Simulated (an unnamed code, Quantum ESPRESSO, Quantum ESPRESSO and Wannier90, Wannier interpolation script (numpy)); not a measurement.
# 2H ReClI monolayer: intrinsic Hall effects

Wanted: a Wannier model of 2H ReClI monolayer with spin–orbit coupling, checked against the run, and its Hall response.

Method: PBE with U = 1.5 eV on Re, plane waves, spinors with spin–orbit coupling; Wannier interpolation, in Quantum ESPRESSO and Wannier90.

### Step 1. The starting structure

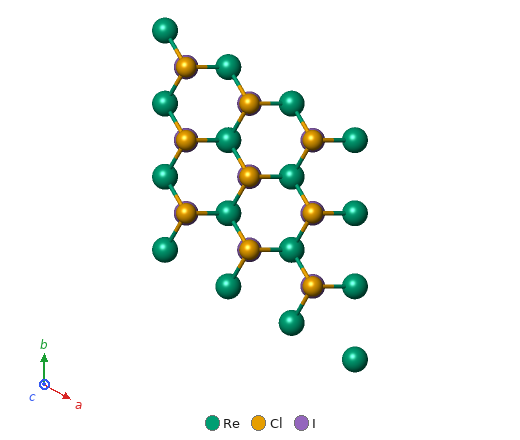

The cell as given, from above (rhenium teal, chlorine orange, iodine purple). 3×3×1 cells are drawn. Bonds to atoms that aren't drawn are left out. Some periodic images of atoms are drawn too.

The cell holds 3 atoms: 1 Re, 1 Cl and 1 I. Cell: a = 3.459 Å, b = 3.459 Å, c = 16.490 Å, α = 90.0°, β = 90.0°, γ = 120.0°. own sheet built from covalent radii, 13 A of vacuum; start for a relaxation. Vacuum lies along c.

As a file:

```cif
data_structure
_symmetry_space_group_name_H-M 'P 1'
_symmetry_Int_Tables_number 1
_cell_length_a 3.4589
_cell_length_b 3.4589
_cell_length_c 16.4900
_cell_angle_alpha 90.000
_cell_angle_beta 90.000
_cell_angle_gamma 120.000
_cell_volume 170.86
loop_
_atom_site_label
_atom_site_type_symbol
_atom_site_fract_x
_atom_site_fract_y
_atom_site_fract_z
_atom_site_occupancy
Re1 Re 0.00000 0.00000 0.51117 1
Cl2 Cl 0.33333 0.66667 0.60028 1
I3 I 0.33333 0.66667 0.38854 1
```

 

### Step 2. Coarse relaxation

The built sheet is only a guess, so atoms and in-plane cell are relaxed first, cheaply: no spin–orbit coupling and a coarse mesh. The height of the cell is held.

Contents of input.yaml:

```yaml
crystal:
  lattice:
    - [3.45891, 0.0, 0.0]
    - [-1.729455, 2.995504, 0.0]
    - [0.0, 0.0, 16.49]
  atoms:
    - { symbol: Re, position: [0.0, 0.0, 0.51117086], spin: 2.0 }
    - { symbol: Cl, position: [0.33333333, 0.66666667, 0.60028495] }
    - { symbol: I, position: [0.33333333, 0.66666667, 0.38854419] }
magnetization:
  spin_polarized: true
kpoints:
  mp_grid: { grid: [6, 6, 1] }
scf:
  occupations: { method: fermi_dirac, width: 0.05 }
  max_iter: 100
hamiltonian:
  xc: pbe
  hubbard: { sites: [{ species: Re, l: d, u_eff: 1.5 }] }
relax:
  adjacent_minimum: "off"
  f_tol: 0.05
  max_steps: 40
  cell: { fix: [c, alpha, beta] }
```

Run with:

```bash
dft run input.yaml --threads 4 --pin off --max-ram 10240MiB --backend cpu --events-out ev --progress --plain --runs-dir out
```

Numbers of over 12 decimals in the logs are rounded to 6 here.

Log:

```text
Re: projections on atomic orbitals take those of the free atom [Kr 4d10 4f14] 5s2 5p6 5d5 6s2, of charge +0.00 (hamiltonian.pseudopotentials.projection_atoms); the dataset's partial waves leave at most 7.1e-5 of an orbital's norm unspanned inside its sphere
[...]
cell:  # Å, volume = 188.9953 Å³
    - [3.637892, 6.623672892881942e-18, 0]
    - [-1.818946, 3.150507, 0]
    - [0, 0, 16.49]
  atoms:
    - { symbol: Re, position: [-3.818627696608682e-17, -2.467162295326584e-17, 0.504489] }
    - { symbol: Cl, position: [0.333333, 0.666667, 0.601251] }
    - { symbol: I, position: [0.333333, 0.666667, 0.394260] }
[key lines of the parts left out:]
SCF converged after 10 iterations
Magnetization: 3.0004 μB (21.0002 up, 17.9998 down)
Free energy (F): -19456.747136 eV
Fermi energy:    1.779320 eV
P = ⅓ Tr σ = 0.0433 GPa (0.433 kbar)
```

Wall time 12 s (4 threads of Arm Neoverse V1, shared host); peak memory 0.56 GiB; 44 s of CPU time.

Relaxation path:

```csv
step,energy less that of the first step (eV),largest force component (eV/Å),pressure (GPa),volume (Å³)
1,0.0000,1.7103,2.37,170.86
2,-0.2647,0.3576,0.54,185.96
3,-0.2775,0.0518,0.02,188.42
4,-0.2775,0.0394,0.04,189.00
5*,-0.2791,0.0390,0.04,189.00
```

Relaxation steps marked * repeat the geometry before them on a plane-wave basis chosen anew for their cell, so energy and pressure can jump there.

Forces are held to the 6 operations that the run works with; a distortion that breaks them can't arise in this run.

```csv
cell as run,before,after,change
a (Å),3.459,3.638,+5.2 %
b (Å),3.459,3.638,+5.2 %
```

The atoms that moved most (Å, along periodic axes as changes of fractional coordinates times the final cell, across vacuum about the mean position):

| atom | dx | dy | dz | length |
| --- | --- | --- | --- | --- |
| Re1 | 0.000 | 0.000 | -0.110 | 0.110 |
| I3 | 0.000 | 0.000 | 0.094 | 0.094 |
| Cl2 | 0.000 | 0.000 | 0.016 | 0.016 |

The relaxed structure:

```cif
data_structure
_symmetry_space_group_name_H-M 'P 1'
_symmetry_Int_Tables_number 1
_cell_length_a 3.6379
_cell_length_b 3.6379
_cell_length_c 16.4900
_cell_angle_alpha 90.000
_cell_angle_beta 90.000
_cell_angle_gamma 120.000
_cell_volume 189.00
loop_
_atom_site_label
_atom_site_type_symbol
_atom_site_fract_x
_atom_site_fract_y
_atom_site_fract_z
_atom_site_occupancy
Re1 Re 0.00000 0.00000 0.50449 1
Cl2 Cl 0.33333 0.66667 0.60125 1
I3 I 0.33333 0.66667 0.39426 1
```

### Step 3. Relaxation

A finer mesh and a tighter force limit carry the relaxation on; a new start also renews the basis for the changed cell.

input.yaml, the sections that differ from step 2:

```yaml
crystal:
  lattice:
    - [3.6378922654, 0.0, 0.0]
    - [-1.8189461327, 3.1505071181, 0.0]
    - [0.0, 0.0, 16.49]
  atoms:
    - { symbol: Re, position: [0.0, 0.0, 0.5044891813], spin: 2.0 }
    - { symbol: Cl, position: [0.3333333333, 0.6666666667, 0.6012510053] }
    - { symbol: I, position: [0.3333333333, 0.6666666667, 0.3942598134] }
kpoints:
  mp_grid: { grid: [8, 8, 1] }
relax:
  adjacent_minimum: "off"
  f_tol: 0.01
  max_steps: 60
  cell: { fix: [c, alpha, beta] }
# magnetization, scf, hamiltonian: as in step 2
```

Log:

```text
[...]
Crystal: 3 atoms, lattice volume = 188.995 Å³
Basis set: ecut = 420 eV, 3643 PW (Γ), exchange–correlation on 50×50×240 points (8 copies of the dense FFT grid, shifted against one another)
Bands: 25, of which v1, the nominal top of the filled ones, is band 20 counted from 1 (19 counted from 0)
Symmetry: 6 space group operations
[...]
--- Relaxed structure (3 steps of the walk, 3 accepted, 1 SCFs on fresh bases) ---
[...]
cell:  # Å, volume = 189.7360 Å³
    - [3.645014, 0.0, 0]
    - [-1.822507, 3.156675, 0]
    - [0, 0, 16.49]
  atoms:
    - { symbol: Re, position: [1.3810635936752153e-19, -3.7007434155248937e-17, 0.504727] }
    - { symbol: Cl, position: [0.333333, 0.666667, 0.600986] }
    - { symbol: I, position: [0.333333, 0.666667, 0.394287] }
[key lines of the parts left out:]
SCF converged after 10 iterations
Magnetization: 3.0000 μB (21.0000 up, 18.0000 down)
Free energy (F): -19456.745952 eV
Fermi energy:    1.784392 eV
P = ⅓ Tr σ = 0.0060 GPa (0.060 kbar)
```

It took 13 s on 4 threads; peak memory 0.57 GiB; 48 s of CPU time.

Step by step:

| step | energy less that of the first step (eV) | largest force component (eV/Å) | pressure (GPa) | volume (Å³) |
| --- | --- | --- | --- | --- |
| 1 | 0.0000 | 0.0583 | 0.07 | 189.00 |
| 2 | -0.0001 | 0.0474 | -0.05 | 189.65 |
| 3 | -0.0003 | 0.0073 | 0.01 | 189.74 |
| 4* | -0.0003 | 0.0072 | 0.01 | 189.74 |

Relaxation steps marked * repeat the geometry before them on a plane-wave basis chosen anew for their cell, so energy and pressure can jump there.

Forces are held to the 6 operations that the run works with; a distortion that breaks them can't arise in this run.

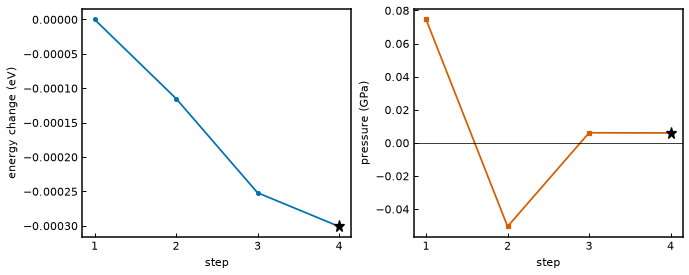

Energy and pressure along the relaxation. Stars mark steps on a basis chosen anew.

```
cell as run  before  after  change
      a (Å)   3.638  3.645  +0.2 %
      b (Å)   3.638  3.645  +0.2 %
```

The relaxed structure:

```xyz
3
Lattice="3.6450 0.0000 0.0000 -1.8225 3.1567 0.0000 0.0000 0.0000 16.4900" Properties=species:S:1:pos:R:3
Re    0.0000    0.0000    8.3229
Cl    0.0000    2.1045    9.9103
I     0.0000    2.1045    6.5018
```

The relaxations use PAW potentials, the runs below norm-conserving ones.

### Step 4. The state with spin–orbit coupling

Anomalous and spin Hall currents need spin–orbit coupling here, so the states are spinors from the start. The run fixes the density and the energy scale for the windows of the Wannier step. With the coupling on, the direction of the moments lowers the symmetry and decides which components may be finite.

Starting order: parallel moments, majority spin along (0.00, 0.00, 1.00).

Contents of scf.in:

```
&control
  calculation = 'scf', prefix = 'w', outdir = './tmp', pseudo_dir = './pseudo'
/
&system
  ibrav = 0, nat = 3, ntyp = 3
  ecutwfc = 73
  occupations = 'smearing', smearing = 'fd', degauss = 0.003675
  nbnd = 39
  noncolin = .true., lspinorb = .true.
  starting_magnetization(1) = 0.200, angle1(1) = 0.0000, angle2(1) = 0.0000
/
&electrons
  conv_thr = 1e-09, mixing_beta = 0.2, mixing_mode = 'plain', electron_maxstep = 100
/
CELL_PARAMETERS angstrom
 3.64501433 0.00000000 0.00000000
 -1.82250716 3.15667501 0.00000000
 0.00000000 0.00000000 16.49000000
ATOMIC_SPECIES
 Re 1.0 Re.upf
 Cl 1.0 Cl.upf
 I 1.0 I.upf
ATOMIC_POSITIONS crystal
 Re 0.00000000 -0.00000000 0.50472685
 Cl 0.33333333 0.66666667 0.60098629
 I 0.33333333 0.66666667 0.39428687
K_POINTS automatic
 7 7 1 0 0 0
HUBBARD ortho-atomic
 U Re-5d 1.5
```

Run with:

```bash
OMP_NUM_THREADS=1 mpirun -n 4 pw.x -nk 4 -in scf.in > scf.out
```

Log:

```text
[excerpt: banner, timings and solver notes left out]
Program PWSCF v.7.5 starts
     bravais-lattice index     =            0
     lattice parameter (alat)  =       6.8881  a.u.
     unit-cell volume          =    1280.4021 (a.u.)^3
     number of atoms/cell      =            3
     number of atomic types    =            3
     number of electrons       =        29.00
     number of Kohn-Sham states=           39
     kinetic-energy cutoff     =      73.0000  Ry
     charge density cutoff     =     292.0000  Ry
     scf convergence threshold =      1.0E-09
     mixing beta               =       0.2000
     number of iterations used =            8  plain     mixing
     Exchange-correlation= PBE
                           (   1   4   3   4   0   0   0)
     Noncollinear calculation with spin-orbit
     Hubbard projectors: ortho-atomic
     Hubbard parameters of DFT+U (Dudarev formulation) in eV:
     U(Re-5d) =  1.5000
     Internal variables: lda_plus_u =T, lda_plus_u_kind = 0
     Internal variables: orbital_resolved =F, hub_pot_fix =F, apply_U = F
     celldm(1)=   6.888079  celldm(2)=   0.000000  celldm(3)=   0.000000
     celldm(4)=   0.000000  celldm(5)=   0.000000  celldm(6)=   0.000000
     crystal axes: (cart. coord. in units of alat)
[... cut ...]
     estimated scf accuracy    <       0.00000002 Ry
     total magnetization       =    -0.00    -0.00     2.67 Bohr mag/cell
     absolute magnetization    =     2.71 Bohr mag/cell
     End of self-consistent calculation
     convergence NOT achieved after 100 iterations: stopping
     XML data file, charge density
     Called by init_run:
     Called by electrons:
     Called by c_bands:
     Called by *egterg:
     Called by h_psi:
     General routines
     Parallel routines
     Hubbard U routines
=------------------------------------------------------------------------------=
   JOB DONE.
=------------------------------------------------------------------------------=
Note: The following floating-point exceptions are signalling: IEEE_UNDERFLOW_FLAG
Note: The following floating-point exceptions are signalling: IEEE_UNDERFLOW_FLAG
Note: The following floating-point exceptions are signalling: IEEE_UNDERFLOW_FLAG
Note: The following floating-point exceptions are signalling: IEEE_UNDERFLOW_FLAG
Note: The following floating-point exceptions are signalling: IEEE_UNDERFLOW_FLAG
Note: The following floating-point exceptions are signalling: IEEE_UNDERFLOW_FLAG
Note: The following floating-point exceptions are signalling: IEEE_UNDERFLOW_FLAG
[key lines of the parts left out:]
total energy              =    -232.33269165 Ry
```

No converged result was reached; the numbers in the log don't describe the system.

### Step 5. Outcome

| Quantity | Value |
| --- | --- |
| Hall conductivities | none obtained |

The self-consistent run didn't converge, so no Wannier model was built.

[Logs and program files are shortened in this print: banners, set-up blocks, solver, clock and traceback lines can be left out without a mark of their own.]

[Logs are printed without paths, hosts, clocks, repeated set-up lines and the standing remarks that a program may print on its own settings, such as how far it seeks lower states.]

[Hosts, paths, dates, database ids (printed as entryN), source tags and the programs' standing remarks are cut or masked in the printed files.]

[Where a cell is said to come from a database of computed structures, the database is the Materials Project.]

[Lattice constants of own cells that a recipe calls measured were typed without a cited source.]
